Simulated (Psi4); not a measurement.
# Run report: CH₄, single-point calculation (part 1 of 2)

- system: CH₄, SMILES C
- method: CCSD(T)/def2-SVPD, RHF (Psi4 1.11)

The geometry comes from this level: PBE0-D4/def2-TZVP.

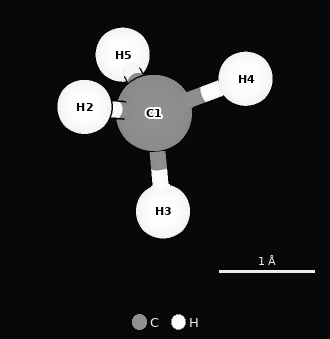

Fig. 1: The structure (ball-and-stick view, seen on its broad side; atoms are numbered from 1 in the order of the input).

### Summary

| quantity | value |
| --- | --- |
| outcome | converged |
| total energy | −40.365932 hartree |
| SCF energy | −40.169890 hartree |
| MP2 energy | −40.338399 hartree |
| CCSD energy | −40.361406 hartree |
| correlation energy | −0.196042 hartree |
| (T) correction | −0.004526 hartree |
| basis functions | 52 |
| T1 diagnostic | 0.007 |
| HOMO of the SCF reference | −14.85 eV |
| LUMO of the SCF reference | 2.77 eV |
| hardware | 1 thread of Intel Xeon (Granite Rapids), 16 GiB of memory available, shared host |
| wall time | 2.7 s |
| peak memory | 0.28 GiB |

### Input (job.py)
```python
import psi4

psi4.set_memory('1600 MB')
psi4.set_num_threads(1)
psi4.set_output_file('ch4.out', False)

molecule = psi4.geometry("""
0 1
C      0.000000     0.000000     0.000000
H      0.159000    -0.243200     1.050200
H     -1.006700     0.395200    -0.132900
H      0.119700    -0.899500    -0.603300
H      0.728100     0.747400    -0.313900
symmetry c1
""")

psi4.set_options({
    'basis': 'def2-SVPD',
    'scf_type': 'pk',
    'num_frozen_docc': 1,
    'basis_guess': True,
})

e_tot = psi4.energy('ccsd(t)')
print(f'ccsd(t) energy: {e_tot:.10f} Eh')
```

Launched with:
```bash
python job.py
```

### Log
```
Psi4 1.11 release

  //>>>>>>>>>>>>>>>>>>>>>>>>>>>>>>>>>>>//
  //    Guess SCF, def2-sv_p_ Basis    //
  //<<<<<<<<<<<<<<<<<<<<<<<<<<<<<<<<<<<//

   => Loading Basis Set <=

    Name: DEF2-SV_P_
    Role: ORBITAL
    Keyword: BASIS

         ---------------------------------------------------------
                           SCF Castup computation
         ---------------------------------------------------------
                                   SCF
                              RHF Reference
                        1 Threads,   1525 MiB Core
         ---------------------------------------------------------

  ==> Geometry <==

    Molecular point group: c1
    Full point group: C1

    Geometry (in Angstrom), charge = 0, multiplicity = 1:

       Center              X                  Y                   Z               Mass
    ------------   -----------------  -----------------  -----------------  -----------------
         C           -0.000006286608     0.000006286608    -0.000006286608    12.000000000000
         H            0.158993713392    -0.243193713392     1.050193713392     1.007825032230
         H           -1.006706286608     0.395206286608    -0.132906286608     1.007825032230
         H            0.119693713392    -0.899493713392    -0.603306286608     1.007825032230
         H            0.728093713392     0.747406286608    -0.313906286608     1.007825032230

  Running in c1 symmetry.

  Rotational constants: A =      5.28305  B =      5.28304  C =      5.28261 [cm^-1]
  Rotational constants: A = 158381.91792  B = 158381.43390  C = 158368.75782 [MHz]
  Nuclear repulsion =   13.439764271567618

  Charge       = 0
  Multiplicity = 1
  Electrons    = 10
  Nalpha       = 5
  Nbeta        = 5

  ==> Algorithm <==

  SCF Algorithm Type is PK.
  DIIS enabled.
  MOM disabled.
  Fractional occupation disabled.
  Guess Type is SAD.
  Energy threshold   = 1.00e-08
  Density threshold  = 1.00e-08
  Integral threshold = 1.00e-12

  ==> Primary Basis <==

  Basis Set: DEF2-SV_P_
    Blend: DEF2-SV_P_
    Number of shells: 14
    Number of basis functions: 22
    Number of Cartesian functions: 23
    Spherical Harmonics?: true
    Max angular momentum: 2

  ==> Integral Setup <==

  Using in-core PK algorithm.
   Calculation information:
      Number of atoms:                   5
      Number of AO shells:              14
      Number of primitives:             28
      Number of atomic orbitals:        23
      Number of basis functions:        22

      Integral cutoff                 1.00e-12
      Number of threads:                 1

  Performing in-core PK
  Using 64262 doubles for integral storage.
  We computed 5565 shell quartets total.
  Whereas there are 5565 unique shell quartets.

  ==> DiskJK: Disk-Based J/K Matrices <==

    J tasked:                  Yes
    K tasked:                  Yes
    wK tasked:                  No
    Memory [MiB]:             1144
    Schwarz Cutoff:          1E-12

  Minimum eigenvalue in the overlap matrix is 1.4169731436E-02.
  Reciprocal condition number of the overlap matrix is 2.8762538277E-03.
    Using symmetric orthogonalization.

  ==> Pre-Iterations <==

  SCF Guess: Superposition of Atomic Densities via on-the-fly atomic UHF (no occupation information).

   -------------------------
    Irrep   Nso     Nmo
   -------------------------
     A         22      22
   -------------------------
    Total      22      22
   -------------------------

  ==> Iterations <==

                        Total Energy        Delta E     RMS |[F,P]|

   @RHF iter SAD:   -39.66479475567969   -3.96648e+01   0.00000e+00
   @RHF iter   1:   -40.10263701194167   -4.37842e-01   1.32356e-02 ADIIS/DIIS
   @RHF iter   2:   -40.14916727152283   -4.65303e-02   5.27378e-03 ADIIS/DIIS
   @RHF iter   3:   -40.15639542062758   -7.22815e-03   9.40111e-04 ADIIS/DIIS
   @RHF iter   4:   -40.15687633248794   -4.80912e-04   7.89619e-05 DIIS
   @RHF iter   5:   -40.15687946200771   -3.12952e-06   5.02494e-06 DIIS
   @RHF iter   6:   -40.15687947272031   -1.07126e-08   2.98173e-07 DIIS
   @RHF iter   7:   -40.15687947275207   -3.17613e-11   1.95391e-08 DIIS
   @RHF iter   8:   -40.15687947275214   -7.10543e-14   2.40867e-09 DIIS
  Energy and wave function converged.

  ==> Post-Iterations <==

    Orbital Energies [Eh]
    ---------------------

    Doubly Occupied:

       1A    -11.208039     2A     -0.932696     3A     -0.548010
       4A     -0.547983     5A     -0.547975

    Virtual:

       6A      0.187006     7A      0.274403     8A      0.274407
       9A      0.274410    10A      0.593232    11A      0.593257
      12A      0.593263    13A      0.896590    14A      0.987389
      15A      0.987397    16A      0.987430    17A      1.038837
      18A      1.936044    19A      1.936052    20A      2.462323
      21A      2.462350    22A      2.462368

    Final Occupation by Irrep:
              A
    DOCC [     5 ]
    NA   [     5 ]
    NB   [     5 ]

  @RHF Final Energy:   -40.15687947275214

   => Energetics <=

    Nuclear Repulsion Energy =             13.4397642715676184
    One-Electron Energy =                 -79.6238804768831301
    Two-Electron Energy =                  26.0272367325633773
    Total Energy =                        -40.1568794727521379

Computation Completed

  //>>>>>>>>>>>>>>>>>>>>>>>>>>>>>>>>>>>//
  //                SCF                //
  //<<<<<<<<<<<<<<<<<<<<<<<<<<<<<<<<<<<//

   => Loading Basis Set <=

    Name: DEF2-SVPD
    Role: ORBITAL
    Keyword: BASIS

         ---------------------------------------------------------
                                   SCF
                              RHF Reference
                        1 Threads,   1525 MiB Core
         ---------------------------------------------------------

  ==> Geometry <==

    Molecular point group: c1
    Full point group: C1

    Geometry (in Angstrom), charge = 0, multiplicity = 1:

       Center              X                  Y                   Z               Mass
    ------------   -----------------  -----------------  -----------------  -----------------
         C           -0.000006286608     0.000006286608    -0.000006286608    12.000000000000
         H            0.158993713392    -0.243193713392     1.050193713392     1.007825032230
         H           -1.006706286608     0.395206286608    -0.132906286608     1.007825032230
         H            0.119693713392    -0.899493713392    -0.603306286608     1.007825032230
         H            0.728093713392     0.747406286608    -0.313906286608     1.007825032230

  Running in c1 symmetry.

  Rotational constants: A =      5.28305  B =      5.28304  C =      5.28261 [cm^-1]
  Rotational constants: A = 158381.91792  B = 158381.43390  C = 158368.75782 [MHz]
  Nuclear repulsion =   13.439764271567618

  Charge       = 0
  Multiplicity = 1
  Electrons    = 10
  Nalpha       = 5
  Nbeta        = 5

  ==> Algorithm <==

  SCF Algorithm Type is PK.
  DIIS enabled.
  MOM disabled.
  Fractional occupation disabled.
  Guess Type is SAD.
  Energy threshold   = 1.00e-08
  Density threshold  = 1.00e-08
  Integral threshold = 1.00e-12

  ==> Primary Basis <==

  Basis Set: DEF2-SVPD
    Blend: DEF2-SVPD
    Number of shells: 24
    Number of basis functions: 52
    Number of Cartesian functions: 54
    Spherical Harmonics?: true
    Max angular momentum: 2

  Computing basis projection from DEF2-SV_P_ to DEF2-SVPD

  ==> Integral Setup <==

  Using in-core PK algorithm.
   Calculation information:
      Number of atoms:                   5
      Number of AO shells:              24
      Number of primitives:             38
      Number of atomic orbitals:        54
      Number of basis functions:        52

      Integral cutoff                 1.00e-12
      Number of threads:                 1

  Performing in-core PK
  Using 1900262 doubles for integral storage.
  We computed 45150 shell quartets total.
  Whereas there are 45150 unique shell quartets.

  ==> DiskJK: Disk-Based J/K Matrices <==

    J tasked:                  Yes
    K tasked:                  Yes
    wK tasked:                  No
    Memory [MiB]:             1144
    Schwarz Cutoff:          1E-12

  Minimum eigenvalue in the overlap matrix is 6.6171983766E-04.
  Reciprocal condition number of the overlap matrix is 9.1793542295E-05.
    Using symmetric orthogonalization.

  ==> Pre-Iterations <==

  SCF Guess: Orbitals guess was supplied from a previous computation.

   -------------------------
    Irrep   Nso     Nmo
   -------------------------
     A         52      52
   -------------------------
    Total      52      52
   -------------------------

  ==> Iterations <==

                        Total Energy        Delta E     RMS |[F,P]|

   @RHF iter   0:   -40.15687947275184   -4.01569e+01   3.91269e-03
   @RHF iter   1:   -40.16964910072975   -1.27696e-02   4.39531e-04 ADIIS/DIIS
   @RHF iter   2:   -40.16987955636518   -2.30456e-04   6.78667e-05 DIIS
   @RHF iter   3:   -40.16988951539271   -9.95903e-06   8.81878e-06 DIIS
   @RHF iter   4:   -40.16988982468981   -3.09297e-07   2.13361e-06 DIIS
   @RHF iter   5:   -40.16988983236192   -7.67211e-09   4.31466e-07 DIIS
   @RHF iter   6:   -40.16988983306867   -7.06748e-10   4.07232e-08 DIIS
   @RHF iter   7:   -40.16988983307341   -4.74643e-12   3.63278e-09 DIIS
  Energy and wave function converged.

  ==> Post-Iterations <==

    Orbital Energies [Eh]
    ---------------------

    Doubly Occupied:

       1A    -11.217732     2A     -0.933667     3A     -0.545834
       4A     -0.545808     5A     -0.545800

    Virtual:
```
